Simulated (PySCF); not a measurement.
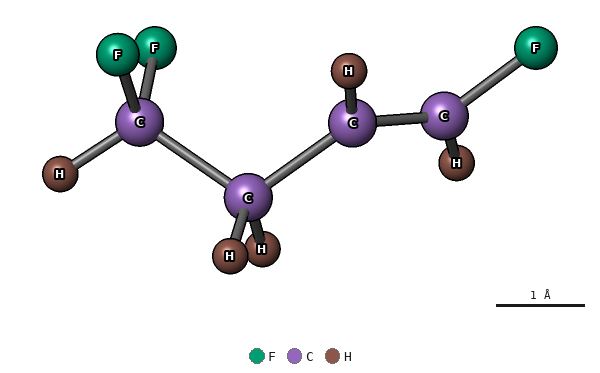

**Figure 1.** The input geometry (ball-and-stick view, seen at a tilt). Bond lengths as drawn: C–C 1.32 to 1.53 Å, C–F 1.34 to 1.35 Å and C–H 1.08 to 1.10 Å.

## C$_{4}$H$_{5}$F$_{3}$: NMR shielding calculation

System: C$_{4}$H$_{5}$F$_{3}$.
Method: GIAO PBE0/3-21G NMR shielding, non-relativistic, gas phase (PySCF 2.14.0).

The geometry comes from this level: GFN2-xTB. It belongs to a series of runs on one base structure; here: PBE0/3-21G; aux def2-universal-jkfit; guess vsap. Figures and captions count atoms from 1; the log counts them from 0 in places.

### Output
```
final grid: 106504 points
cycle   1  E = -451.0993644637  dE =  1.228e-01  |g| = 1.775e+00  |ddm| = 4.075e+00
cycle   2  E = -448.6738425494  dE =  2.426e+00  |g| = 4.155e+00  |ddm| = 8.672e+00
cycle   3  E = -451.8711783359  dE = -3.197e+00  |g| = 7.256e-01  |ddm| = 7.167e+00
cycle   4  E = -451.9668100029  dE = -9.563e-02  |g| = 3.441e-01  |ddm| = 8.764e-01
cycle   5  E = -451.9841612586  dE = -1.735e-02  |g| = 7.112e-02  |ddm| = 2.895e-01
cycle   6  E = -451.9853890943  dE = -1.228e-03  |g| = 1.303e-02  |ddm| = 8.255e-02
cycle   7  E = -451.9854230922  dE = -3.400e-05  |g| = 6.539e-03  |ddm| = 1.932e-02
cycle   8  E = -451.9854307588  dE = -7.667e-06  |g| = 1.579e-03  |ddm| = 6.915e-03
cycle   9  E = -451.9854312856  dE = -5.268e-07  |g| = 3.979e-04  |ddm| = 2.076e-03
cycle  10  E = -451.9854313206  dE = -3.500e-08  |g| = 7.108e-05  |ddm| = 4.404e-04
cycle  11  E = -451.9854313219  dE = -1.267e-09  |g| = 1.141e-05  |ddm| = 1.091e-04
cycle  12  E = -451.9854313219  dE = -3.195e-11  |g| = 4.757e-06  |ddm| = 2.131e-05
converged SCF energy = -451.9854313219

GIAO shielding tensors (ppm)
atom      isotropic    diamagn.    paramagn.     s11        s22        s33       span
  0 F      304.359     464.045    -159.686    207.384    278.290    427.403    220.019
  1 C       67.965     250.355    -182.390    -13.792    108.384    109.302    123.094
  2 C      113.956     251.307    -137.351     27.397    130.070    184.402    157.005
  3 C      176.197     246.069     -69.872    163.119    171.269    194.203     31.084
  4 C      100.737     235.551    -134.813     79.569    102.207    120.436     40.867
  5 F      347.407     469.621    -122.213    277.153    343.764    421.306    144.153
  6 F      338.876     470.137    -131.261    270.644    335.677    410.308    139.665
  7 H       26.130      28.909      -2.779     23.414     25.758     29.218      5.804
  8 H       27.593      30.009      -2.417     24.566     28.156     30.056      5.490
  9 H       30.644      30.382       0.263     26.645     29.027     36.262      9.617
 10 H       30.961      30.591       0.370     27.441     29.944     35.498      8.057
 11 H       26.938      26.614       0.324     23.777     24.796     32.240      8.463
```

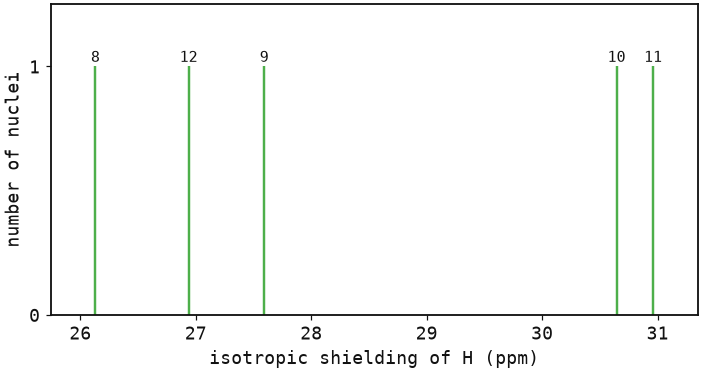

**Figure 2.** Isotropic shieldings of the hydrogen nuclei in this fixed geometry, labelled by atom number; shielding grows to the right, so chemical shift grows to the left. The least shielded is H8 (26.1 ppm), the most shielded H11 (31.0 ppm).

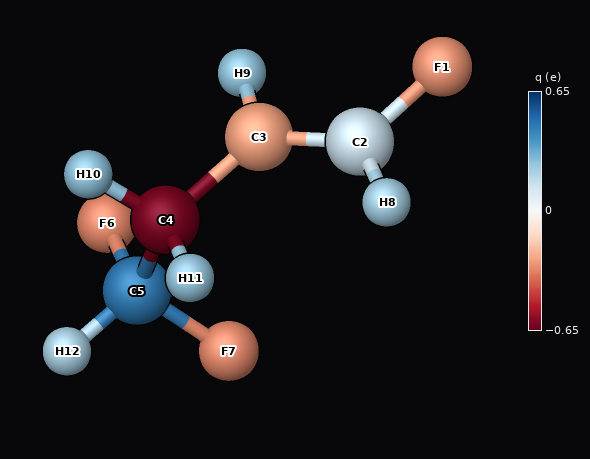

**Figure 3.** Mulliken charges, as the colour of each atom (ball-and-stick view, seen at a tilt; atoms are numbered from 1 in the order of the input). By element: F −0.31 to −0.29, C −0.61 to +0.45 and H +0.20 to +0.26 e.

This output came from the following input.

### Input file
```
{"job": {"kind": "nmr", "xc": "PBE0", "basis": "3-21G", "pop": true, "scf": {"aux": "def2-universal-jkfit", "guess": "vsap"}}, "charge": 0, "multiplicity": 1}
F      3.050274     0.118981     0.540827
C      1.917278     0.158708    -0.171802
C      0.816230    -0.436067     0.243374
C     -0.469069    -0.403400    -0.522116
C     -1.547076     0.345942     0.258471
F     -1.749011    -0.217966     1.472286
F     -1.172270     1.625992     0.489197
H      2.037940     0.707797    -1.095003
H      0.804977    -0.949667     1.193478
H     -0.832739    -1.419100    -0.690431
H     -0.337447     0.096775    -1.481968
H     -2.517888     0.371320    -0.262340
```

The first line tells a small driver script what to run in PySCF; the rest is the geometry in Å.

Command:
```bash
OMP_NUM_THREADS=1 python <driver script> task.json out
```

### Key numbers

```csv
quantity,value
outcome,converged
total energy,−451.985431 hartree
HOMO,−7.26 eV
LUMO,0.73 eV
dipole moment,2.81 D
"isotropic shielding, F",304.4 to 347.4 ppm
"isotropic shielding, C",68.0 to 176.2 ppm
"isotropic shielding, H",26.1 to 31.0 ppm
hardware,"1 CPU thread, shared host"
wall time,9.2 s
peak memory,0.45 GiB
```

### Notes

Settings chosen away from the usual ones: PBE0/3-21G; aux def2-universal-jkfit; guess vsap.

Hardware: one thread of Arm Neoverse N1. The machine was shared with other jobs.
